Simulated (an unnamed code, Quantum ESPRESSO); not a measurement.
# Evanescent states of MgSe, rock salt type, lattice constant set to 5.182 Å, part 2 of 3

Wanted: the complex band structure of MgSe, rock salt type, lattice constant set to 5.182 Å, as for a tunnel barrier.

Quantum ESPRESSO 7.5; plane-wave DFT, PBEsol, GBRV ultrasoft pseudopotentials; cross-check by the unnamed code with PAW datasets.

So far. Step 2 (Ground state): The run needed 8 iterations to bring the estimated error under 1e-09 Ry.

The structure was built from a prototype and need not be the compound's stable phase.

## 3. Complex band structure

Level of this step: complex band structure by pwcond; plane-wave DFT, PBEsol, GBRV ultrasoft pseudopotentials (Quantum ESPRESSO).

ikind = 0 solves one period of the crystal for all kz, real and complex, at each energy and k across. ewind and epsproj trim the two-dimensional plane-wave basis; nz1 sets the subslabs.

cbs.in

```
&inputcond
  outdir = './out'
  prefixl = 'scf'
  band_file = 'cbs'
  ikind = 0
  ewind = 4.0
  epsproj = 1e-05
  nz1 = 7
  energy0 = 6.9
  denergy = -0.23
/
4
  0.00000000 0.00000000 1.00000000
  0.50000000 0.00000000 1.00000000
  0.50000000 0.50000000 1.00000000
  0.25000000 0.00000000 1.00000000
40
```

Launch:

```sh
$ OMP_NUM_THREADS=1 mpirun -n 2 pwcond.x -in cbs.in > cbs.out
```

The log of the run:

```text
[banner, memory and clock lines left out]
Program PWCOND v.7.5 starts

          URL

     ./out/scf.save/

     IMPORTANT: XC functional enforced from input :
     Exchange-correlation= PBESOL
                           (   1   4  10   8   0   0   0)
     Any further DFT definition will be discarded
     Please, verify this is what you really want

     Reading collected, re-writing distributed wavefunctions

===== INPUT FILE containing the left lead =====

     GEOMETRY:

     lattice parameter (alat)  =       6.9244  a.u.
     the volume                =     469.5251 (a.u.)^3
     the cross section         =      47.9471 (a.u.)^2
     l of the unit cell        =       1.4142 (alat)
     number of atoms/cell      =            4
     number of atomic types    =            2

     crystal axes: (cart. coord. in units of alat)
               a(1) = (  1.0000  0.0000  0.0000 )
               a(2) = (  0.0000  1.0000  0.0000 )
               a(3) = (  0.0000  0.0000  1.4142 )

   Cartesian axes

     site n.     atom                  positions (alat units)
          1        Mg     tau(  1)=(  0.0000  0.0000  1.4142  )
          2        Se     tau(  2)=(  0.5000  0.5000  1.4142  )
          3        Mg     tau(  3)=(  0.5000  0.5000  0.7071  )
          4        Se     tau(  4)=(  0.0000  0.0000  0.7071  )

     nr1s                      =           27
     nr2s                      =           27
     nr3s                      =           40
     nr1sx                     =           27
     nr2sx                     =           27
     nr3sx                     =           40
     nr1                       =           32
     nr2                       =           32
     nr3                       =           45
     nr1x                      =           32
     nr2x                      =           32
     nr3x                      =           45

 _______________________________
  Radii of nonlocal spheres:

     type       ibeta     ang. mom.          radius (alat units)
       Mg         1         0                    0.2187
       Mg         2         0                    0.2187
       Mg         3         0                    0.2187
       Mg         4         1                    0.2187
       Mg         5         1                    0.2187
       Mg         6         2                    0.2187
       Mg         7         2                    0.2187
       Se         1         0                    0.2611
       Se         2         0                    0.2611
       Se         3         1                    0.2611
       Se         4         1                    0.2611
       Se         5         2                    0.2611
       Se         6         2                    0.2611
----- General information -----

----- Complex band structure calculation -----

     nrx                       =           27
     nry                       =           27
     nz1                       =            7

     energy0               =         6.9E+00
     denergy               =        -2.3E-01
     nenergy               =         40
     ecut2d                =         4.0E+01
     ewind                 =         4.0E+00
     epsproj               =         1.0E-05

     number of k_|| points=    4
                       cryst. coord.
        k(    1) = (   0.0000000   0.0000000), wk =   0.2500000
        k(    2) = (   0.5000000   0.0000000), wk =   0.2500000
        k(    3) = (   0.5000000   0.5000000), wk =   0.2500000
        k(    4) = (   0.2500000   0.0000000), wk =   0.2500000
----- Information about left lead -----

     nocros                   =           37
     noins                    =           37
     norb                     =          111
     norbf                    =          111
     nrz                      =           40

      iorb      type   ibeta   ang. mom.   m       position (alat)
        1        1       1        0        1   taunew(   1)=(  0.0000  0.0000  0.0000)
        2        1       2        0        1   taunew(   2)=(  0.0000  0.0000  0.0000)
        3        1       3        0        1   taunew(   3)=(  0.0000  0.0000  0.0000)
        4        1       4        1        1   taunew(   4)=(  0.0000  0.0000  0.0000)
        5        1       4        1        2   taunew(   5)=(  0.0000  0.0000  0.0000)
        6        1       4        1        3   taunew(   6)=(  0.0000  0.0000  0.0000)
        7        1       5        1        1   taunew(   7)=(  0.0000  0.0000  0.0000)
        8        1       5        1        2   taunew(   8)=(  0.0000  0.0000  0.0000)
        9        1       5        1        3   taunew(   9)=(  0.0000  0.0000  0.0000)
       10        1       6        2        1   taunew(  10)=(  0.0000  0.0000  0.0000)
       11        1       6        2        2   taunew(  11)=(  0.0000  0.0000  0.0000)
       12        1       6        2        3   taunew(  12)=(  0.0000  0.0000  0.0000)
       13        1       6        2        4   taunew(  13)=(  0.0000  0.0000  0.0000)
       14        1       6        2        5   taunew(  14)=(  0.0000  0.0000  0.0000)
       15        1       7        2        1   taunew(  15)=(  0.0000  0.0000  0.0000)
       16        1       7        2        2   taunew(  16)=(  0.0000  0.0000  0.0000)
       17        1       7        2        3   taunew(  17)=(  0.0000  0.0000  0.0000)
       18        1       7        2        4   taunew(  18)=(  0.0000  0.0000  0.0000)
       19        1       7        2        5   taunew(  19)=(  0.0000  0.0000  0.0000)
       20        2       1        0        1   taunew(  20)=(  0.5000  0.5000  0.0000)
       21        2       2        0        1   taunew(  21)=(  0.5000  0.5000  0.0000)
       22        2       3        1        1   taunew(  22)=(  0.5000  0.5000  0.0000)
       23        2       3        1        2   taunew(  23)=(  0.5000  0.5000  0.0000)
       24        2       3        1        3   taunew(  24)=(  0.5000  0.5000  0.0000)
       25        2       4        1        1   taunew(  25)=(  0.5000  0.5000  0.0000)
       26        2       4        1        2   taunew(  26)=(  0.5000  0.5000  0.0000)
       27        2       4        1        3   taunew(  27)=(  0.5000  0.5000  0.0000)
       28        2       5        2        1   taunew(  28)=(  0.5000  0.5000  0.0000)
       29        2       5        2        2   taunew(  29)=(  0.5000  0.5000  0.0000)
       30        2       5        2        3   taunew(  30)=(  0.5000  0.5000  0.0000)
       31        2       5        2        4   taunew(  31)=(  0.5000  0.5000  0.0000)
       32        2       5        2        5   taunew(  32)=(  0.5000  0.5000  0.0000)
[...]
36        2       6        2        4   taunew(  36)=(  0.5000  0.5000  0.0000)
       37        2       6        2        5   taunew(  37)=(  0.5000  0.5000  0.0000)
       38        1       1        0        1   taunew(  38)=(  0.5000  0.5000  0.7071)
       39        1       2        0        1   taunew(  39)=(  0.5000  0.5000  0.7071)
       40        1       3        0        1   taunew(  40)=(  0.5000  0.5000  0.7071)
       41        1       4        1        1   taunew(  41)=(  0.5000  0.5000  0.7071)
       42        1       4        1        2   taunew(  42)=(  0.5000  0.5000  0.7071)
       43        1       4        1        3   taunew(  43)=(  0.5000  0.5000  0.7071)
       44        1       5        1        1   taunew(  44)=(  0.5000  0.5000  0.7071)
       45        1       5        1        2   taunew(  45)=(  0.5000  0.5000  0.7071)
       46        1       5        1        3   taunew(  46)=(  0.5000  0.5000  0.7071)
       47        1       6        2        1   taunew(  47)=(  0.5000  0.5000  0.7071)
       48        1       6        2        2   taunew(  48)=(  0.5000  0.5000  0.7071)
       49        1       6        2        3   taunew(  49)=(  0.5000  0.5000  0.7071)
       50        1       6        2        4   taunew(  50)=(  0.5000  0.5000  0.7071)
       51        1       6        2        5   taunew(  51)=(  0.5000  0.5000  0.7071)
       52        1       7        2        1   taunew(  52)=(  0.5000  0.5000  0.7071)
       53        1       7        2        2   taunew(  53)=(  0.5000  0.5000  0.7071)
       54        1       7        2        3   taunew(  54)=(  0.5000  0.5000  0.7071)
       55        1       7        2        4   taunew(  55)=(  0.5000  0.5000  0.7071)
       56        1       7        2        5   taunew(  56)=(  0.5000  0.5000  0.7071)
       57        2       1        0        1   taunew(  57)=(  0.0000  0.0000  0.7071)
       58        2       2        0        1   taunew(  58)=(  0.0000  0.0000  0.7071)
       59        2       3        1        1   taunew(  59)=(  0.0000  0.0000  0.7071)
       60        2       3        1        2   taunew(  60)=(  0.0000  0.0000  0.7071)
       61        2       3        1        3   taunew(  61)=(  0.0000  0.0000  0.7071)
       62        2       4        1        1   taunew(  62)=(  0.0000  0.0000  0.7071)
       63        2       4        1        2   taunew(  63)=(  0.0000  0.0000  0.7071)
       64        2       4        1        3   taunew(  64)=(  0.0000  0.0000  0.7071)
       65        2       5        2        1   taunew(  65)=(  0.0000  0.0000  0.7071)
       66        2       5        2        2   taunew(  66)=(  0.0000  0.0000  0.7071)
       67        2       5        2        3   taunew(  67)=(  0.0000  0.0000  0.7071)
       68        2       5        2        4   taunew(  68)=(  0.0000  0.0000  0.7071)
       69        2       5        2        5   taunew(  69)=(  0.0000  0.0000  0.7071)
       70        2       6        2        1   taunew(  70)=(  0.0000  0.0000  0.7071)
       71        2       6        2        2   taunew(  71)=(  0.0000  0.0000  0.7071)
       72        2       6        2        3   taunew(  72)=(  0.0000  0.0000  0.7071)
       73        2       6        2        4   taunew(  73)=(  0.0000  0.0000  0.7071)
       74        2       6        2        5   taunew(  74)=(  0.0000  0.0000  0.7071)
       75        1       1        0        1   taunew(  75)=(  0.0000  0.0000  1.4142)
       76        1       2        0        1   taunew(  76)=(  0.0000  0.0000  1.4142)
       77        1       3        0        1   taunew(  77)=(  0.0000  0.0000  1.4142)
       78        1       4        1        1   taunew(  78)=(  0.0000  0.0000  1.4142)
       79        1       4        1        2   taunew(  79)=(  0.0000  0.0000  1.4142)
       80        1       4        1        3   taunew(  80)=(  0.0000  0.0000  1.4142)
       81        1       5        1        1   taunew(  81)=(  0.0000  0.0000  1.4142)
       82        1       5        1        2   taunew(  82)=(  0.0000  0.0000  1.4142)
       83        1       5        1        3   taunew(  83)=(  0.0000  0.0000  1.4142)
       84        1       6        2        1   taunew(  84)=(  0.0000  0.0000  1.4142)
       85        1       6        2        2   taunew(  85)=(  0.0000  0.0000  1.4142)
       86        1       6        2        3   taunew(  86)=(  0.0000  0.0000  1.4142)
       87        1       6        2        4   taunew(  87)=(  0.0000  0.0000  1.4142)
       88        1       6        2        5   taunew(  88)=(  0.0000  0.0000  1.4142)
       89        1       7        2        1   taunew(  89)=(  0.0000  0.0000  1.4142)
       90        1       7        2        2   taunew(  90)=(  0.0000  0.0000  1.4142)
       91        1       7        2        3   taunew(  91)=(  0.0000  0.0000  1.4142)
       92        1       7        2        4   taunew(  92)=(  0.0000  0.0000  1.4142)
       93        1       7        2        5   taunew(  93)=(  0.0000  0.0000  1.4142)
       94        2       1        0        1   taunew(  94)=(  0.5000  0.5000  1.4142)
       95        2       2        0        1   taunew(  95)=(  0.5000  0.5000  1.4142)
       96        2       3        1        1   taunew(  96)=(  0.5000  0.5000  1.4142)
       97        2       3        1        2   taunew(  97)=(  0.5000  0.5000  1.4142)
       98        2       3        1        3   taunew(  98)=(  0.5000  0.5000  1.4142)
       99        2       4        1        1   taunew(  99)=(  0.5000  0.5000  1.4142)
      100        2       4        1        2   taunew( 100)=(  0.5000  0.5000  1.4142)
      101        2       4        1        3   taunew( 101)=(  0.5000  0.5000  1.4142)
      102        2       5        2        1   taunew( 102)=(  0.5000  0.5000  1.4142)
      103        2       5        2        2   taunew( 103)=(  0.5000  0.5000  1.4142)
      104        2       5        2        3   taunew( 104)=(  0.5000  0.5000  1.4142)
      105        2       5        2        4   taunew( 105)=(  0.5000  0.5000  1.4142)
      106        2       5        2        5   taunew( 106)=(  0.5000  0.5000  1.4142)
      107        2       6        2        1   taunew( 107)=(  0.5000  0.5000  1.4142)
      108        2       6        2        2   taunew( 108)=(  0.5000  0.5000  1.4142)
      109        2       6        2        3   taunew( 109)=(  0.5000  0.5000  1.4142)
      110        2       6        2        4   taunew( 110)=(  0.5000  0.5000  1.4142)
      111        2       6        2        5   taunew( 111)=(  0.5000  0.5000  1.4142)
 ngper, shell number =          145          23
 ngper, n2d =          145          82
---  E-Ef =    6.9000000  k =    0.0000000   0.0000000
---  ie =          1  ik =          1
 Nchannels of the left tip =            1
 Right moving states:
   k1(2pi/a)   k2(2pi/a)   E-Ef (eV)
  -0.1185334   0.0000000   6.9000000
 Left moving states:
   k1(2pi/a)   k2(2pi/a)   E-Ef (eV)
   0.1185334   0.0000000   6.9000000

---  E-Ef =    6.6700000  k =    0.0000000   0.0000000
---  ie =          2  ik =          1
 Nchannels of the left tip =            1
 Right moving states:
   k1(2pi/a)   k2(2pi/a)   E-Ef (eV)
  -0.1598156   0.0000000   6.6700000
 Left moving states:
   k1(2pi/a)   k2(2pi/a)   E-Ef (eV)
   0.1598156   0.0000000   6.6700000
[... further energies and points left out ...]
---  E-Ef =   -1.8400000  k =    0.2500000   0.0000000
---  ie =         39  ik =          4
 Nchannels of the left tip =            1
 Right moving states:
   k1(2pi/a)   k2(2pi/a)   E-Ef (eV)
   0.4072146   0.0000000  -1.8400000
 Left moving states:
   k1(2pi/a)   k2(2pi/a)   E-Ef (eV)
  -0.4072146   0.0000000  -1.8400000

---  E-Ef =   -2.0700000  k =    0.2500000   0.0000000
---  ie =         40  ik =          4
 Nchannels of the left tip =            1
 Right moving states:
   k1(2pi/a)   k2(2pi/a)   E-Ef (eV)
   0.3727668   0.0000000  -2.0700000
 Left moving states:
   k1(2pi/a)   k2(2pi/a)   E-Ef (eV)
  -0.3727667   0.0000000  -2.0700000

Note: The following floating-point exceptions are signalling: IEEE_UNDERFLOW_FLAG IEEE_DENORMAL
Note: The following floating-point exceptions are signalling: IEEE_UNDERFLOW_FLAG IEEE_DENORMAL
```

Numbers from this step:

- peak of the smallest κ at the zone centre: 0.204 Å⁻¹
- energy of the peak at the zone centre: 1.61 eV
- peak of the smallest κ at (1/2, 0): 0.276 Å⁻¹
- peak of the smallest κ at (1/4, 0): 0.299 Å⁻¹

K across = (0, 0) in the cell's reciprocal vectors; values within 0.0025 1/Å of each other count once, columns are sorted by size at each energy, a dash where no further value was kept. Table of Im kz of the slowest decaying states by energy, zero at the highest filled level of the SCF mesh:

```csv
energy (eV),decay 1 (Å⁻¹),decay 2 (Å⁻¹),decay 3 (Å⁻¹)
-2.07,0.707,1.22,1.86
-1.38,0.647,1.14,1.81
-0.69,0.581,1.05,1.76
0.00,0.012,0.505,0.958
0.69,0.164,0.308,0.411
1.38,0.2,0.285,0.393
2.07,0.201,0.435,0.593
2.76,0.172,0.4,0.452
3.45,0.085,0.451,1.40
4.14,0.436,1.33,1.47
4.83,0.406,1.25,1.42
5.52,0.037,0.36,1.17
6.21,0.097,0.291,1.08
6.90,0.082,0.174,0.99
```

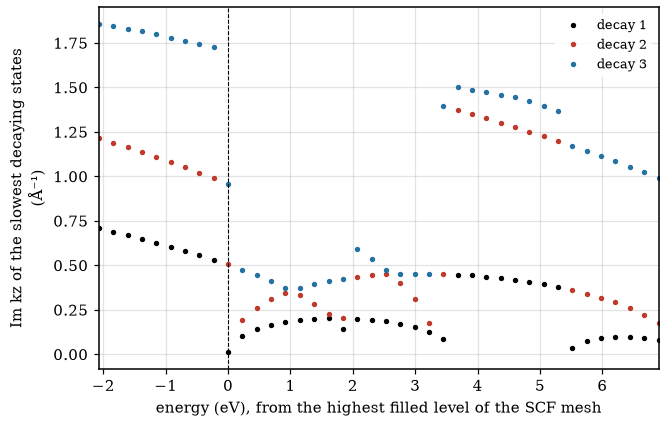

Im kz of the slowest decaying states against energy.

K across = (0, 0) in the cell's reciprocal vectors. The Re kz of states that move upwards by energy, zero at the highest filled level of the SCF mesh:

```
energy (eV)  channel 1 (Å⁻¹)  channel 2 (Å⁻¹)  channel 3 (Å⁻¹)
      -2.07           -0.429            0.235            0.235
      -1.61           -0.356            0.492            0.492
      -0.92           -0.464           -0.464           -0.245
      -0.46           -0.302           -0.302           -0.162
       0.00                -                -                -
       0.46                -                -                -
       1.15                -                -                -
       1.61                -                -                -
       2.07            0.101                -                -
       2.76            0.325                -                -
       3.22            0.414                -                -
       3.68           0.0515            0.313            0.490
       4.37            0.201            0.543            0.591
       4.83           -0.557           -0.556            0.273
       5.29           -0.480           -0.459            0.352
       5.75           -0.369                -                -
       6.44           -0.239                -                -
       6.90           -0.144                -                -
```

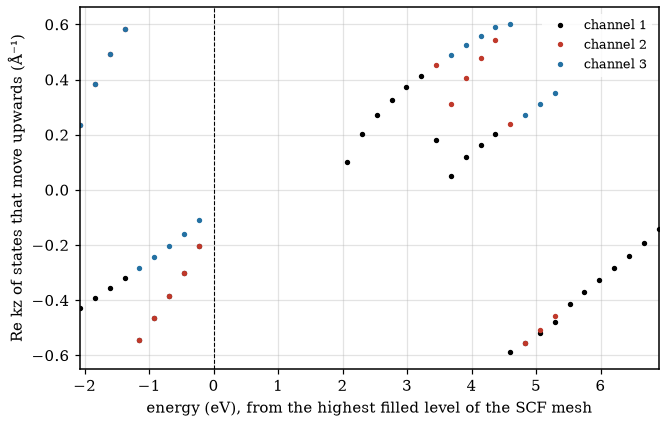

Re kz of states that move upwards, plotted against energy.

K across = (1/2, 0) in the cell's reciprocal vectors; values within 0.0025 1/Å of each other count once, columns are sorted by size at each energy, a dash where no further value was kept. Table of Im kz of the slowest decaying states by energy, zero at the highest filled level of the SCF mesh:

```
energy (eV)  decay 1 (Å⁻¹)  decay 2 (Å⁻¹)  decay 3 (Å⁻¹)
      -2.07          0.957           1.23           2.21
      -0.92          0.352           1.12           2.12
       0.00           0.21          0.694           1.02
       0.92          0.267          0.749          0.919
       2.07          0.269          0.724          0.777
       2.99          0.217          0.647          0.669
       3.91          0.483          0.585           1.73
       5.06          0.108          0.431           1.63
       5.98          0.199           1.54           2.18
```

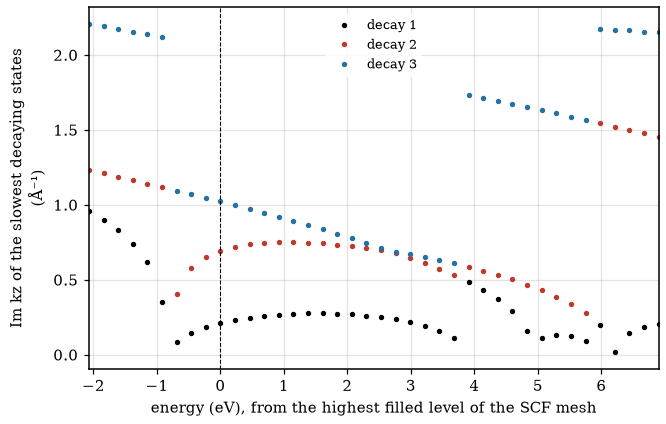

Im kz of the slowest decaying states against energy.

K across = (1/2, 1/2) in the cell's reciprocal vectors; values within 0.0025 1/Å of each other count once, columns are sorted by size at each energy, a dash where no further value was kept. Table of Im kz of the slowest decaying states by energy, zero at the highest filled level of the SCF mesh:

```csv
energy (eV),decay 1 (Å⁻¹),decay 2 (Å⁻¹),decay 3 (Å⁻¹)
-2.07,0.116,0.13,2.17
-1.61,0.221,0.233,2.14
-0.92,0.283,0.288,2.09
-0.46,0.291,0.309,2.06
0.00,0.284,0.319,2.04
0.46,0.266,0.318,2.01
1.15,0.213,0.302,1.96
1.61,0.15,0.281,1.93
2.07,0.25,1.90,2.05
2.76,0.177,1.85,2.01
3.22,0.081,1.82,1.97
3.68,1.79,1.94,2.14
4.37,1.75,1.89,2.05
4.83,1.71,1.86,1.95
5.29,0.061,1.68,1.82
5.75,0.1,1.65,1.79
6.44,0.109,1.60,1.69
6.90,0.093,1.56,1.63
```

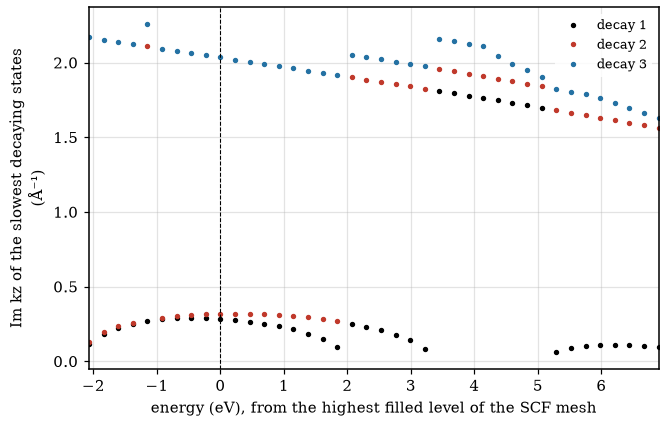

Im kz of the slowest decaying states, plotted against energy.

K across = (1/4, 0) in the cell's reciprocal vectors; values within 0.0025 1/Å of each other count once, columns are sorted by size at each energy, a dash where no further value was kept. Im kz of the slowest decaying states against energy, zero at the highest filled level of the SCF mesh:

```csv
energy (eV),decay 1 (Å⁻¹),decay 2 (Å⁻¹),decay 3 (Å⁻¹)
-2.07,0.113,0.337,0.978
-1.61,0.131,0.928,1.50
-0.92,0.851,1.42,1.48
-0.46,0.797,1.37,1.44
0.00,0.18,0.191,0.74
0.46,0.239,0.372,0.681
1.15,0.284,0.503,0.584
1.61,0.297,0.51,0.561
2.07,0.299,0.425,0.609
2.76,0.247,0.283,0.692
3.22,0.258,0.752,1.00
3.68,0.218,0.717,0.934
4.37,0.077,0.655,0.818
4.83,0.061,0.606,0.728
5.29,0.113,0.55,0.624
5.75,0.081,0.096,0.484
6.44,0.059,0.355,0.663
6.90,0.183,0.223,0.579
```

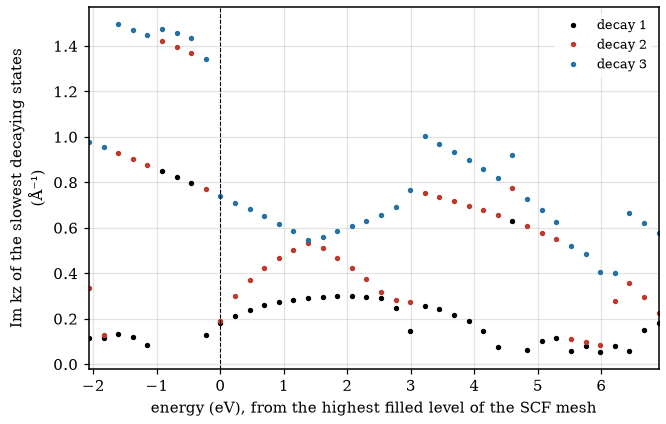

Im kz of the slowest decaying states, plotted against energy.

[end of part 2 of 3]

[Logs are printed without paths, hosts, clocks, repeated set-up lines and the standing remarks that a program may print on its own settings, such as how far it seeks lower states.]

[Hosts, paths, dates, database ids (printed as entryN), source tags and the programs' standing remarks are cut or masked in the printed files.]

[Maps of the electrostatic potential energy from the unnamed code leave out the sawtooth potential of an applied field or a dipole correction, so their vacuum need not be flat; planar profiles and work functions include it.]
